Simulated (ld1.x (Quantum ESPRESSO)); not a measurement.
# How the radius of the local potential shapes a PAW potential for Ag

Aim: generate and test one potential in full, then change the radius of the local potential and see what happens to hardness, ghosts and transferability.

The numbers are computed with ld1.x (Quantum ESPRESSO) 7.5 (BP86, scalar-relativistic, spin-unpolarised reference atom).

## Step 1: The design

Typed settings, in words:

```json
{
 "element": "silver (Ag, Z = 47)",
 "type": "PAW",
 "frozen core": "[Ar] 3d10",
 "valence charge": "19",
 "reference configuration": "4s2 4p6 4d8 5s0 5p0 (charge +3)",
 "partial waves": "4s (bound): rcut 1.30, rcutus 1.80 bohr; 5s (bound, empty): rcut 1.30, rcutus 1.80 bohr; 4p (bound): rcut 1.30, rcutus 1.55 bohr; 5p (bound, empty): rcut 1.30, rcutus 1.55 bohr; 4d (bound): rcut 1.55, rcutus 1.90 bohr; 4d channel at -2.5 Ry: rcut 1.55, rcutus 1.90 bohr",
 "local potential": "all-electron potential smoothed inside 1.10 bohr (lloc = -1)",
 "core correction": "Bessel-smoothed model core inside 1.10 bohr",
 "augmentation charge": "BESSEL, radius 1.25 bohr"
}
```

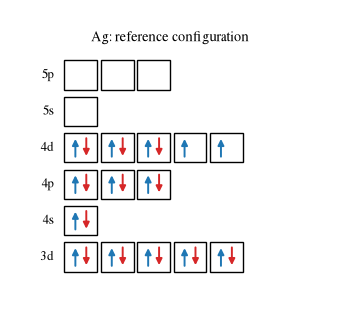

The outer shells as boxes. The arrows follow Hund's rule for the drawing; the calculation itself is spin-unpolarised.

An earlier all-electron run gives the scale for the radii.

All-electron outer shells of the reference configuration (BP86, scalar-relativistic, ld1.x):

```csv
shell,level (eV),outermost node (bohr),outermost maximum (bohr)
3d,-398.21,–,0.27
4s,-133.79,0.44,0.82
4p,-96.91,0.44,0.87
4d,-43.82,0.43,1.01
5s,-31.31,1.08,2.09
5p,-23.41,1.19,2.40
4f,-9.43,–,3.95
```

## Step 2: Generation of the first potential

Ag.in reads:

```
 &input
   title='Ag', zed=47., rel=1, dft='BP', iswitch=3,
   config='[Kr] 4d8 5s0 5p0',
   nld=3, rlderiv=2.05, eminld=-12.0, emaxld=5.0, deld=0.04
 /
 &inputp
   pseudotype=3, lpaw=.true., tm=.true., lloc=-1, rcloc=1.10,
   nlcc=.true., new_core_ps=.true., rcore=1.10,
   which_augfun='BESSEL', rmatch_augfun=1.25,
   file_pseudopw='Ag.UPF', file_wfcaegen='ae.wfc', file_wfcncgen='nc.wfc', file_beta='beta', file_chi='chi', file_wfcusgen='us.wfc'
 /
6
4S  1  0   2.00   0.00  1.30  1.80  0.0
5S  2  0   0.00   0.00  1.30  1.80  0.0
4P  2  1   6.00   0.00  1.30  1.55  0.0
5P  3  1   0.00   0.00  1.30  1.55  0.0
4D  3  2   8.00   0.00  1.55  1.90  0.0
4D  3  2   0.00  -2.50  1.55  1.90  0.0
 &test
   configts(1)='4s2 4p6 4d8 5s0 5p0'
 /
```

Run with:

```bash
$ ld1.x < Ag.in > Ag.out
```

The output, Ag.out (without the banner and most projector matrices):

```text
     Program LD1 v.7.5
     --------------------------- All-electron run ----------------------------

     Ag
     scalar relativistic calculation

     atomic number is 47.00
     dft =BP   lsd =0 sic =0 latt =0  beta=0.20 tr2=1.0E-14
     Exchange-correlation= BP
                           (   1   1   1   1   0   0   0)
     mesh =1237 r(mesh) =  99.46963 a.u. xmin = -7.00 dx = 0.01250
     1 Ry =  13.60569312 eV, c = 137.03599908

     n l     nl                  e(Ry)          e(Ha)          e(eV)
     1 0     1S 1( 2.00)     -1865.0345      -932.5172    -25375.0869
     2 0     2S 1( 2.00)      -277.0904      -138.5452     -3770.0076
     2 1     2P 1( 6.00)      -248.8441      -124.4221     -3385.6966
     3 0     3S 1( 2.00)       -53.1719       -26.5860      -723.4411
     3 1     3P 1( 6.00)       -43.8954       -21.9477      -597.2280
     4 0     4S 1( 2.00)        -9.8336        -4.9168      -133.7926
     4 1     4P 1( 6.00)        -7.1227        -3.5614       -96.9097
     3 2     3D 1(10.00)       -29.2681       -14.6340      -398.2127
     4 2     4D 1( 8.00)        -3.2206        -1.6103       -43.8183
     5 0     5S 1( 0.00)        -2.3011        -1.1506       -31.3085
     5 1     5P 1( 0.00)        -1.7209        -0.8605       -23.4141

     final scf error:  9.7E-15 reached in  22 iterations

     Etot =  -10629.248391 Ry,   -5314.624195 Ha, -144618.291732 eV

     Ekin =   11043.089856 Ry,    5521.544928 Ha,  150248.891714 eV
     Encl =  -25565.989572 Ry,  -12782.994786 Ha, -347843.008497 eV
     Eh   =    4191.396457 Ry,    2095.698228 Ha,   57026.853945 eV
     Exc  =    -297.745132 Ry,    -148.872566 Ha,   -4051.028894 eV

     normalization and overlap integrals

     s(1S/1S) =  1.000000  <r> =   0.0311  <r2> =    0.0013  r(max) =   0.0202
     s(2S/2S) =  1.000000  <r> =   0.1349  <r2> =    0.0215  r(max) =   0.1136
     s(2P/2P) =  1.000000  <r> =   0.1177  <r2> =    0.0169  r(max) =   0.0907
     s(3S/3S) =  1.000000  <r> =   0.3685  <r2> =    0.1553  r(max) =   0.3328
     s(3P/3P) =  1.000000  <r> =   0.3676  <r2> =    0.1569  r(max) =   0.3246
     s(4S/4S) =  1.000000  <r> =   0.9054  <r2> =    0.9279  r(max) =   0.8186
     s(4P/4P) =  1.000000  <r> =   0.9865  <r2> =    1.1120  r(max) =   0.8714
     s(3D/3D) =  1.000000  <r> =   0.3457  <r2> =    0.1424  r(max) =   0.2725
     s(4D/4D) =  1.000000  <r> =   1.2477  <r2> =    1.8379  r(max) =   1.0124
     s(5S/5S) =  1.000000  <r> =   2.3093  <r2> =    5.9771  r(max) =   2.0904
     s(5P/5P) =  1.000000  <r> =   2.7081  <r2> =    8.2527  r(max) =   2.3985

     ------------------------ End of All-electron run ------------------------

     --------------------- Generating PAW atomic setup --------------------

      Generating local potential from pseudized AE potential:
      Matching radius rcloc =   1.1000

      Local pseudo, rcloc= 1.105 Estimated cut-off energy=    19.72 Ry

      Computing core charge for nlcc:

       r > 1.11 : true rho core
      Core charge pseudized with two Bessel functions
      Integrated core pseudo-charge :   0.85
      Wfc-us  4S rcutus= 1.822  Estimated cut-off energy=    17.58 Ry
      Wfc-us  5S rcutus= 1.822  Estimated cut-off energy=    36.17 Ry
      Wfc-us  4P rcutus= 1.568  Estimated cut-off energy=    34.81 Ry
      Wfc-us  5P rcutus= 1.568  Estimated cut-off energy=    64.98 Ry
      Wfc-us  4D rcutus= 1.915  Estimated cut-off energy=    32.60 Ry
      Wfc-us  4D rcutus= 1.915  Estimated cut-off energy=    43.07 Ry

     Required augmentation: BESSEL   radius:    1.250000
     Suggested rho cutoff for augmentation:  63.33 Ry

     Estimated PAW energy = -554.383567 Ryd

     The PAW screened D coefficients
     6.72763    15.00497     0.00000     0.00000     0.00000     0.00000
    15.00497    17.63275     0.00000     0.00000     0.00000     0.00000
     0.00000     0.00000     2.30677     4.37089     0.00000     0.00000
     0.00000     0.00000     4.37089     3.28721     0.00000     0.00000
     0.00000     0.00000     0.00000     0.00000    -1.31072    -0.62113
     0.00000     0.00000     0.00000     0.00000    -0.62113    -0.29162

     The PAW descreened D coefficients (US)
    11.14555     2.15077     0.00000     0.00000     0.00000     0.00000
     2.15077     0.16886     0.00000     0.00000     0.00000     0.00000
     0.00000     0.00000     5.53887    -0.95210     0.00000     0.00000
     0.00000     0.00000    -0.95210    -2.85341     0.00000     0.00000
     0.00000     0.00000     0.00000     0.00000     9.87196     5.58993
     0.00000     0.00000     0.00000     0.00000     5.58993     3.15454

     ------------------- End of pseudopotential generation -------------------

     [... the all-electron block is printed once more ...]


     Computing logarithmic derivative in   2.05160
     Computing logarithmic derivative in   2.05160
     Computing the partial wave expansion
     R is outside the sphere for l=    0 j= 0.00
     R is outside the sphere for l=    0 j= 0.00
     R is outside the sphere for l=    1 j= 0.00
     R is outside the sphere for l=    1 j= 0.00
     R is outside the sphere for l=    2 j= 0.00
     R is outside the sphere for l=    2 j= 0.00

     ---------------------- Testing the pseudopotential ----------------------

     Ag
     scalar relativistic calculation

     atomic number is 47.00   valence charge is 19.00
     dft = SLA  PZ   B88  P86   lsd =0 sic =0 latt =0  beta=0.20 tr2=1.0E-14
     mesh =1237 r(mesh) =  99.46963 xmin = -7.00 dx = 0.01250

     n l     nl             e AE (Ry)        e PS (Ry)    De AE-PS (Ry)
     1 0     4S   1( 2.00)       -9.83358       -9.83358       -0.00000
     2 1     4P   1( 6.00)       -7.12273       -7.12273       -0.00000
     3 2     4D   1( 8.00)       -3.22058       -3.22059        0.00000
     2 0     5S   1( 0.00)       -2.30113       -2.30114        0.00001
     3 1     5P   1( 0.00)       -1.72091       -1.72090       -0.00001

     eps = 6.3E-15  iter = 12

     Etot =  -10629.248391 Ry,   -5314.624195 Ha, -144618.291732 eV
     Etotps =  -554.383555 Ry,    -277.191778 Ha,   -7542.772525 eV

     Ekin =     387.875654 Ry,     193.937827 Ha,    5277.317119 eV
     Encl =    -854.154509 Ry,    -427.077255 Ha,  -11621.364129 eV
     Ehrt =     209.640436 Ry,     104.820218 Ha,    2852.303443 eV
     Ecxc =    -297.745137 Ry,    -148.872568 Ha,   -4051.028957 eV
     (Ecc =      -1.106954 Ry,      -0.553477 Ha,     -15.060873 eV)

     ---------------------- End of pseudopotential test ----------------------
```

Run time: 1.1 s. Hardware: 1 thread, shared host. (Generation and the later configuration tests together.)

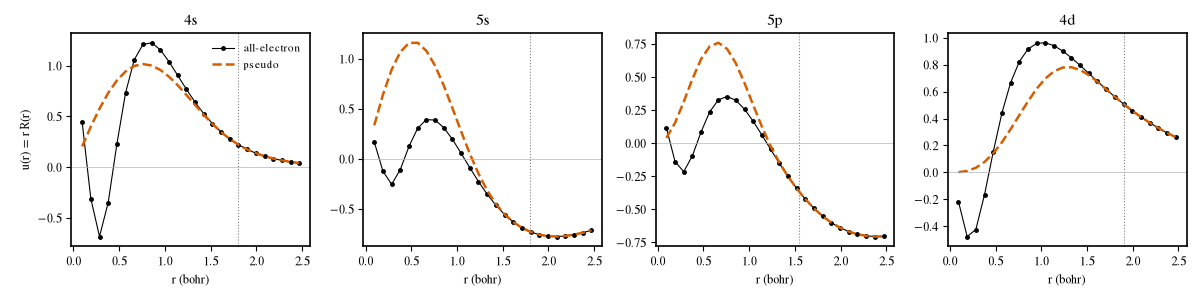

All-electron and pseudo partial waves (4s, 5s, 5p, 4d), with the matching radii dotted. The curves join 26 sampled radii, too few to resolve the innermost nodes.

## Step 3: Testing the new file in other configurations

Ag.test.in reads:

```
 &input
   title='Ag', zed=47., rel=1, dft='BP', iswitch=2,
   config='[Kr] 4d8 5s0 5p0'
 /
 &test
   file_pseudo='Ag.UPF', nconf=8,
   configts(1)='4s2 4p6 4d8 5s0 5p0',
   configts(2)='4s2 4p6 4d10 5s1 5p0',
   configts(3)='4s2 4p6 4d10 5s0 5p0',
   configts(4)='4s2 4p6 4d9 5s0 5p0',
   configts(5)='4s2 4p6 4d10 5s0 5p1',
   configts(6)='4s2 4p6 4d10 5s0.5 5p0',
   configts(7)='4s2 4p6 4d9 5s1 5p1',
   configts(8)='4s2 4p6 4d9 5s1 5p0'
 /
```

Run with:

```bash
$ ld1.x < Ag.test.in > Ag.test.out
```

Ag.test.out, the pseudopotential blocks:

```text
     ---------------------- Testing the pseudopotential ----------------------

     Ag
     scalar relativistic calculation

     atomic number is 47.00   valence charge is 19.00
     dft =SLA  PZ   B88  P86   lsd =0 sic =0 latt =0  beta=0.20 tr2=1.0E-14
     mesh =1237 r(mesh) =  99.46963 xmin = -7.00 dx = 0.01250

     n l     nl             e AE (Ry)        e PS (Ry)    De AE-PS (Ry)
     1 0     4S   1( 2.00)       -9.83358       -9.83358       -0.00000
     2 1     4P   1( 6.00)       -7.12273       -7.12273       -0.00000
     3 2     4D   1( 8.00)       -3.22058       -3.22059        0.00000
     2 0     5S   1( 0.00)       -2.30113       -2.30114        0.00001
     3 1     5P   1( 0.00)       -1.72091       -1.72090       -0.00001

     eps = 6.8E-15  iter = 17

     Etot =  -10629.248391 Ry,   -5314.624195 Ha, -144618.291733 eV
     Etotps =  -554.383557 Ry,    -277.191779 Ha,   -7542.772551 eV

     Ekin =     387.875650 Ry,     193.937825 Ha,    5277.317064 eV
     Encl =    -854.154507 Ry,    -427.077254 Ha,  -11621.364104 eV
     Ehrt =     209.640437 Ry,     104.820218 Ha,    2852.303446 eV
     Ecxc =    -297.745137 Ry,    -148.872568 Ha,   -4051.028957 eV
     (Ecc =      -1.106954 Ry,      -0.553477 Ha,     -15.060873 eV)

     ---------------------- End of pseudopotential test ----------------------
```

7 tests gave no usable energy difference (4s2 4p6 4d10 5s1 5p0; 4s2 4p6 4d10 5s0 5p0; 4s2 4p6 4d9 5s0 5p0; 4s2 4p6 4d10 5s0 5p1; others); the test run stopped with "negative rho".

## Step 4: Scattering by logarithmic derivatives

Taken from the files of the generation run. The phase is arctan(r·u′/u) with u = r·R, unwrapped, with energies in Ry. A pole is an energy at which the radial function vanishes at the test radius. The pseudo phase is shifted by a multiple of π to meet the all-electron one at the reference energy. Levels narrower than the energy grid can be missing from the poles. n/a: a narrow level or a reset projector energy made the automatic matching unsafe. Left out: p, where the overlap operator is not positive , so their phases aren't trusted. The last column is the largest difference on the grid between −1 and +1 Ry.

| channel | radius (bohr) | reference (Ry) | poles AE | poles PS | window around the reference with phases within 0.05 rad (Ry) | largest difference near zero (rad) |
| --- | --- | --- | --- | --- | --- | --- |
| s | 2.05 | -2.30 | -9.76, 2.53 | -9.76, 1.23 | below 0.6 | 0.064 |
| d | 2.05 | -3.22 | -2.64 | -2.64 | n/a | n/a |

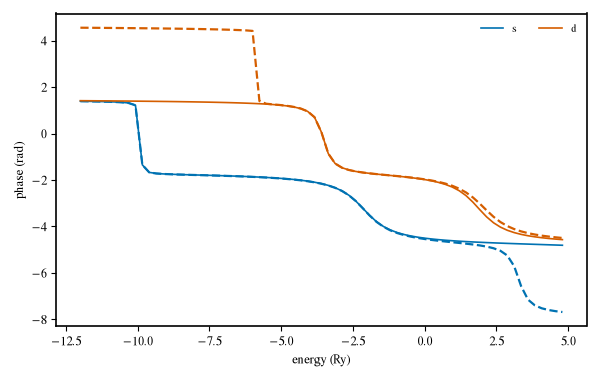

Phases by channel: all-electron solid, pseudo dashed.

## Step 5: Cutoff and ghost test in a Bessel basis

This step uses the generator's waves and projectors in a separate script. Basis: spherical Bessel functions vanishing at 20 bohr, q² up to the cutoff; potential fixed at the reference.

No cutoffs are read. The overlap operator is not positive in p (lowest eigenvalue -0.071), so the test is not defined there. Ghost test: ghost state, bound below the all-electron valence or empty levels of the same l: d at -78.7 eV (p not tested).

(Part 1 of 2 ends here.)
